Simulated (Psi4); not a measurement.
**GaHClO: single-point calculation (part 1 of 2)**

The run: single-point calculation of GaHClO, multiplicity 2. Method and program: B3LYP/def2-TZVP, UKS, dispersion D3(BJ) (Psi4 1.11).

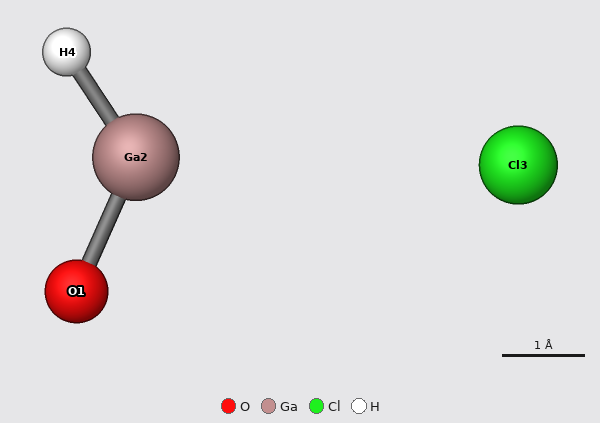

*The structure (ball-and-stick view, seen on its broad side; atoms are numbered from 1 in the order of the input). Sticks mark near contacts.*

Bond lengths as drawn: Ga–H 1.54 Å and Ga–O 1.80 Å.

## Input (input.in)
```
memory 1600 mb

molecule {
  0 2
  O     -5.60033943     3.63628660    -2.14712383
  Ga    -2.25420138     4.13139484    -1.86177519
  Cl     1.98553524    -2.94287049     1.33943788
  H     -0.96389638     6.63754963    -2.60727214
  units au
  symmetry c1
}

set globals {
  basis def2-TZVP
  reference uks
}

set reference uhf
set stability_analysis follow
set max_attempts 5
energy('scf')
set reference uks
set stability_analysis none
set guess read
set guess_mix false

energy('b3lyp-d3(bj)')
print_variables()
```

Hardware: 1 thread of AMD EPYC (Zen 3), 176 GiB of memory available, shared host.

Launch command:
```bash
psi4 -n 1 input.in input.out
```

## The program's output
```
Psi4 1.11 release

   => Loading Basis Set <=

    Name: DEF2-TZVP
    Role: ORBITAL
    Keyword: BASIS

         ---------------------------------------------------------
                                   SCF
                              UHF Reference
                        1 Threads,   1525 MiB Core
         ---------------------------------------------------------

  ==> Geometry <==

    Molecular point group: c1
    Full point group: C1

    Geometry (in Bohr), charge = 0, multiplicity = 2:

       Center              X                  Y                   Z               Mass
    ------------   -----------------  -----------------  -----------------  -----------------
         O           -4.140515104880     1.595696692515    -1.167315474308    15.994914619570
         GA          -0.794377054880     2.090804932515    -0.881966834308    68.925573500000
         CL           3.445359565120    -4.983460397485     2.319246235692    34.968852682000
         H            0.495927945120     4.596959722515    -1.627463784308     1.007825032230

  Running in c1 symmetry.

  Rotational constants: A =      0.46936  B =      0.02863  C =      0.02698 [cm^-1]
  Rotational constants: A =  14071.08394  B =    858.27801  C =    808.93624 [MHz]
  Nuclear repulsion =  159.074195455472619

  Charge       = 0
  Multiplicity = 2
  Electrons    = 57
  Nalpha       = 29
  Nbeta        = 28

  ==> Algorithm <==

  SCF Algorithm Type is DF.
  DIIS enabled.
  MOM disabled.
  Fractional occupation disabled.
  Guess Type is SAD.
  Energy threshold   = 1.00e-06
  Density threshold  = 1.00e-06
  Integral threshold = 1.00e-12

  ==> Primary Basis <==

  Basis Set: DEF2-TZVP
    Blend: DEF2-TZVP
    Number of shells: 44
    Number of basis functions: 122
    Number of Cartesian functions: 139
    Spherical Harmonics?: true
    Max angular momentum: 3

   => Loading Basis Set <=

    Name: (DEF2-TZVP AUX)
    Role: JKFIT
    Keyword: DF_BASIS_SCF

  ==> Integral Setup <==

  DFHelper Memory: AOs need 0.050 GiB; user supplied 1.118 GiB.
  SCF_SUBTYPE=INCORE selected. In-core MEM_DF algorithm will be used.
  Using in-core AOs.

  ==> MemDFJK: Density-Fitted J/K Matrices <==

    J tasked:                   Yes
    K tasked:                   Yes
    wK tasked:                   No
    Memory [MiB]:              1144
    Algorithm:                 Core
    Schwarz Cutoff:           1E-12
    Mask sparsity (%):      17.9925
    Fitting Condition:        1E-10

   => Auxiliary Basis Set <=

  Basis Set: (DEF2-TZVP AUX)
    Blend: DEF2-UNIVERSAL-JKFIT
    Number of shells: 129
    Number of basis functions: 489
    Number of Cartesian functions: 639
    Spherical Harmonics?: true
    Max angular momentum: 5

  Minimum eigenvalue in the overlap matrix is 7.0860422943E-03.
  Reciprocal condition number of the overlap matrix is 1.6708862954E-03.
    Using symmetric orthogonalization.

  ==> Pre-Iterations <==

  SCF Guess: Superposition of Atomic Densities via on-the-fly atomic UHF (no occupation information).

   -------------------------
    Irrep   Nso     Nmo
   -------------------------
     A        122     122
   -------------------------
    Total     122     122
   -------------------------

  ==> Iterations <==

                           Total Energy        Delta E     RMS |[F,P]|

   @DF-UHF iter SAD: -2452.88729859312116   -2.45289e+03   0.00000e+00
   @DF-UHF iter   1: -2456.67884722738700   -3.79155e+00   2.34704e-02 DIIS/ADIIS
   @DF-UHF iter   2: -2456.61199570628196    6.68515e-02   2.68567e-02 DIIS/ADIIS
   @DF-UHF iter   3: -2458.08388212157297   -1.47189e+00   1.16224e-03 DIIS/ADIIS
   @DF-UHF iter   4: -2458.08931578379043   -5.43366e-03   7.73105e-04 DIIS/ADIIS
   @DF-UHF iter   5: -2458.09313267162270   -3.81689e-03   2.03029e-04 DIIS/ADIIS
   @DF-UHF iter   6: -2458.09387763769701   -7.44966e-04   7.46941e-05 DIIS
   @DF-UHF iter   7: -2458.09421334941044   -3.35712e-04   4.56917e-05 DIIS
   @DF-UHF iter   8: -2458.09437389078039   -1.60541e-04   1.24850e-05 DIIS
   @DF-UHF iter   9: -2458.09438194310724   -8.05233e-06   6.09061e-06 DIIS
   @DF-UHF iter  10: -2458.09438416880948   -2.22570e-06   5.45406e-06 DIIS
   @DF-UHF iter  11: -2458.09438530744228   -1.13863e-06   5.61473e-06 DIIS
   @DF-UHF iter  12: -2458.09438344923456    1.85821e-06   5.20675e-06 DIIS
   @DF-UHF iter  13: -2458.09438400380714   -5.54573e-07   4.86690e-06 DIIS
   @DF-UHF iter  14: -2458.09438662894445   -2.62514e-06   4.73761e-06 DIIS
   @DF-UHF iter  15: -2458.09439139431288   -4.76537e-06   4.62211e-06 DIIS
   @DF-UHF iter  16: -2458.09439824659012   -6.85228e-06   4.52471e-06 DIIS
   @DF-UHF iter  17: -2458.09441107535804   -1.28288e-05   4.30190e-06 DIIS
   @DF-UHF iter  18: -2458.09444926751803   -3.81922e-05   5.25482e-06 DIIS
   @DF-UHF iter  19: -2458.09444634939791    2.91812e-06   4.97894e-06 DIIS
   @DF-UHF iter  20: -2458.09444550877242    8.40625e-07   4.95008e-06 DIIS
   @DF-UHF iter  21: -2458.09444418070279    1.32807e-06   4.73093e-06 DIIS
   @DF-UHF iter  22: -2458.09446347968878   -1.92990e-05   7.34472e-06 DIIS
   @DF-UHF iter  23: -2458.09446361105256   -1.31364e-07   7.72138e-06 DIIS
   @DF-UHF iter  24: -2458.09446364397900   -3.29264e-08   7.85496e-06 DIIS
   @DF-UHF iter  25: -2458.09446072176661    2.92221e-06   6.87130e-06 DIIS
   @DF-UHF iter  26: -2458.09446657393892   -5.85217e-06   7.21106e-06 DIIS
   @DF-UHF iter  27: -2458.09446571942590    8.54513e-07   4.81832e-06 DIIS
   @DF-UHF iter  28: -2458.09449501671270   -2.92973e-05   6.19766e-06 DIIS
   @DF-UHF iter  29: -2458.09449767235674   -2.65564e-06   1.99227e-06 DIIS
   @DF-UHF iter  30: -2458.09450557065384   -7.89830e-06   5.14718e-06 DIIS
   @DF-UHF iter  31: -2458.09450558109438   -1.04405e-08   7.23203e-06 DIIS
   @DF-UHF iter  32: -2458.09450684919466   -1.26810e-06   7.92190e-07 DIIS
   @DF-UHF iter  33: -2458.09450685370530   -4.51064e-09   7.67306e-07 DIIS
  Energy and wave function converged.

    Negative totally symmetric eigenvalue detected: -0.129634
    Wavefunction unstable!
    Lowest UHF->UHF stability eigenvalues:
       A -0.129634

    Rotating orbitals by 0.5 * pi / 2 radians along unstable eigenvector.
    Running SCF again with the rotated orbitals.
   @DF-UHF iter  34: -2457.86775906635467   -2.45787e+03   3.22249e-03 DIIS/ADIIS
   @DF-UHF iter  35: -2458.09737683880758   -2.29618e-01   1.80969e-03 DIIS/ADIIS
   @DF-UHF iter  36: -2458.13156807293308   -3.41912e-02   6.89987e-04 DIIS/ADIIS
   @DF-UHF iter  37: -2458.14008821741663   -8.52014e-03   2.91917e-04 DIIS/ADIIS
   @DF-UHF iter  38: -2458.14226892867964   -2.18071e-03   1.90136e-04 DIIS/ADIIS
   @DF-UHF iter  39: -2458.14327230807112   -1.00338e-03   1.42108e-04 DIIS/ADIIS
   @DF-UHF iter  40: -2458.14453198329511   -1.25968e-03   1.09711e-04 DIIS/ADIIS
   @DF-UHF iter  41: -2458.14562017251137   -1.08819e-03   8.97796e-05 DIIS
   @DF-UHF iter  42: -2458.14706677789172   -1.44661e-03   6.01696e-05 DIIS
   @DF-UHF iter  43: -2458.14736425432966   -2.97476e-04   4.52292e-05 DIIS
   @DF-UHF iter  44: -2458.14772244662799   -3.58192e-04   2.09127e-05 DIIS
   @DF-UHF iter  45: -2458.14774488257808   -2.24360e-05   9.34502e-06 DIIS
   @DF-UHF iter  46: -2458.14774758293106   -2.70035e-06   3.70225e-06 DIIS
   @DF-UHF iter  47: -2458.14774795534549   -3.72414e-07   1.49966e-06 DIIS
   @DF-UHF iter  48: -2458.14774803652699   -8.11815e-08   8.88567e-07 DIIS
    Wavefunction stable under totally symmetric rotations.
    Lowest totally symmetric eigenvalue: 0.000186
    Lowest UHF->UHF stability eigenvalues:
       A 0.000186

    Stability analysis over.

  ==> Post-Iterations <==

   @Spin Contamination Metric:   9.312606601E-01
   @S^2 Expected:                7.500000000E-01
   @S^2 Observed:                1.681260660E+00
   @S   Expected:                5.000000000E-01
   @S   Observed:                5.000000000E-01

    Orbital Energies [Eh]
    ---------------------

    Alpha Occupied:

       1A   -378.835288     2A   -104.890374     3A    -48.186662
       4A    -42.514901     5A    -42.513914     6A    -42.511358
       7A    -20.551025     8A    -10.615480     9A     -8.101269
      10A     -8.077065    11A     -8.077004    12A     -6.417531
      13A     -4.511301    14A     -4.509196    15A     -4.503882
      16A     -1.242471    17A     -1.221316    18A     -1.221053
      19A     -1.218538    20A     -1.212556    21A     -1.139037
      22A     -1.120346    23A     -0.598209    24A     -0.584051
      25A     -0.505965    26A     -0.505283    27A     -0.485712
      28A     -0.463425    29A     -0.330708

    Alpha Virtual:

      30A      0.035709    31A      0.085959    32A      0.118306
      33A      0.192658    34A      0.259495    35A      0.262261
      36A      0.280473    37A      0.316502    38A      0.328077
      39A      0.341205    40A      0.367814    41A      0.428663
      42A      0.446040    43A      0.481307    44A      0.500423
      45A      0.523697    46A      0.555995    47A      0.566859
      48A      0.567516    49A      0.611211    50A      0.612893
      51A      0.618392    52A      0.660148    53A      0.697726
      54A      0.719888    55A      0.801301    56A      0.936488
      57A      0.944267    58A      0.971357    59A      0.981167
      60A      1.042215    61A      1.071955    62A      1.076536
      63A      1.079664    64A      1.119164    65A      1.168990
      66A      1.192560    67A      1.235517    68A      1.480884
      69A      1.862406    70A      1.874104    71A      2.009694
      72A      2.019927    73A      2.021532    74A      2.038733
      75A      2.058956    76A      2.063268    77A      2.101438
      78A      2.203695    79A      2.227794    80A      2.320279
      81A      2.327824    82A      2.327848    83A      2.344229
      84A      2.350258    85A      2.350932    86A      2.388734
      87A      2.388734    88A      2.437398    89A      2.486547
      90A      2.503109    91A      2.519643    92A      2.556729
      93A      2.568011    94A      2.596216    95A      2.650268
      96A      2.693242    97A      3.019635    98A      3.109464
      99A      3.190538   100A      3.278749   101A      3.657929
     102A      3.677599   103A      3.733621   104A      4.178163
     105A      5.483519   106A      5.605547   107A      5.607400
     108A      5.624561   109A      5.645027   110A      5.672297
     111A      5.677263   112A      5.774664   113A      6.807518
     114A      6.815791   115A      7.033315   116A      7.063829
     117A      7.307660   118A     11.367074   119A     11.403969
     120A     11.427123   121A     24.351995   122A     44.868167

    Beta Occupied:

       1A   -378.833135     2A   -104.878083     3A    -48.185683
       4A    -42.514921     5A    -42.512174     6A    -42.511386
       7A    -20.588443     8A    -10.604219     9A     -8.070746
      10A     -8.070691    11A     -8.051054    12A     -6.412885
      13A     -4.509504    14A     -4.505061    15A     -4.502567
      16A     -1.322208    17A     -1.219823    18A     -1.219320
      19A     -1.217657    20A     -1.214619    21A     -1.195138
      22A     -1.017430    23A     -0.608596    24A     -0.586531
      25A     -0.518465    26A     -0.483607    27A     -0.483546
      28A     -0.480702

    Beta Virtual:

      29A     -0.038449    30A      0.030901    31A      0.058503
      32A      0.126357    33A      0.191089    34A      0.270728
      35A      0.285180    36A      0.301110    37A      0.321436
      38A      0.334156    39A      0.370223    40A      0.387765
      41A      0.449053    42A      0.487477    43A      0.505842
      44A      0.518806    45A      0.539243    46A      0.616040
      47A      0.616751    48A      0.624037    49A      0.649961
      50A      0.651818    51A      0.663955    52A      0.665558
      53A      0.696739    54A      0.710067    55A      0.745583
      56A      0.921645    57A      0.961854    58A      0.983632
      59A      1.004047    60A      1.058424    61A      1.086577
      62A      1.096283    63A      1.102342    64A      1.120554
      65A      1.187818    66A      1.201993    67A      1.246545
      68A      1.483055    69A      1.795041    70A      1.804211
      71A      2.023750    72A      2.052968    73A      2.054562
      74A      2.055849    75A      2.061989    76A      2.066988
      77A      2.111463    78A      2.183319    79A      2.220881
      80A      2.319564    81A      2.382158    82A      2.383050
      83A      2.383156    84A      2.385775    85A      2.385893
      86A      2.389552    87A      2.389582    88A      2.495756
      89A      2.504608    90A      2.518897    91A      2.526587
      92A      2.568322    93A      2.573436    94A      2.602423
      95A      2.653479    96A      2.704640    97A      3.030040
      98A      3.060335    99A      3.082330   100A      3.244451
     101A      3.652043   102A      3.664580   103A      3.756269
     104A      4.180907   105A      5.469742   106A      5.546433
     107A      5.551816   108A      5.585282   109A      5.610598
     110A      5.636034   111A      5.663597   112A      5.748693
     113A      6.714591   114A      6.722977   115A      6.980885
     116A      7.012413   117A      7.271906   118A     11.409458
     119A     11.411700   120A     11.433780   121A     24.368688
     122A     44.848244

    Final Occupation by Irrep:
              A
    DOCC [    28 ]
    SOCC [     1 ]
    NA   [    29 ]
    NB   [    28 ]

  @DF-UHF Final Energy: -2458.14774803652699

   => Energetics <=

    Nuclear Repulsion Energy =            159.0741954554726192
    One-Electron Energy =               -3741.4608812732440128
    Two-Electron Energy =                1124.2389377812439761
    Total Energy =                      -2458.1477480365274459

  UHF NO Occupations:
  HONO-2 :   27  A 1.9955715
  HONO-1 :   28  A 1.3062801
  HONO-0 :   29  A 1.0000000
  LUNO+0 :   30  A 0.6937199
  LUNO+1 :   31  A 0.0044285
  LUNO+2 :   32  A 0.0029558
  LUNO+3 :   33  A 0.0021592

Computation Completed

Properties will be evaluated at   0.000000,   0.000000,   0.000000 [a0]

Properties computed using the SCF density matrix

 Multipole Moments:

 ------------------------------------------------------------------------------------
     Multipole            Electronic (a.u.)      Nuclear  (a.u.)        Total (a.u.)
 ------------------------------------------------------------------------------------

 L = 1.  Multiply by 2.5417464519 to convert [e a0] to [Debye]
 Dipole X            :         -0.3438896            1.3172310            0.9733414
 Dipole Y            :          2.7011167           -2.5413406            0.1597761
 Dipole Z            :         -1.0430716            1.1202266            0.0771550
 Magnitude           :                                                    0.9893810

 ------------------------------------------------------------------------------------

	total time  =         12 seconds =       0.20 minutes

   => Loading Basis Set <=

    Name: DEF2-TZVP
    Role: ORBITAL
    Keyword: BASIS

   => B3LYP-D3(BJ): Empirical Dispersion <=

        s6 =       1.000000
        s8 =       1.988900
        a1 =       0.398100
        a2 =       4.421100
```

Time and hardware: the Psi4 run behind this (4 atoms in its input) needed 23 s of wall time on one thread of AMD EPYC 7R43 (Zen 3). The machine was shared with other jobs.
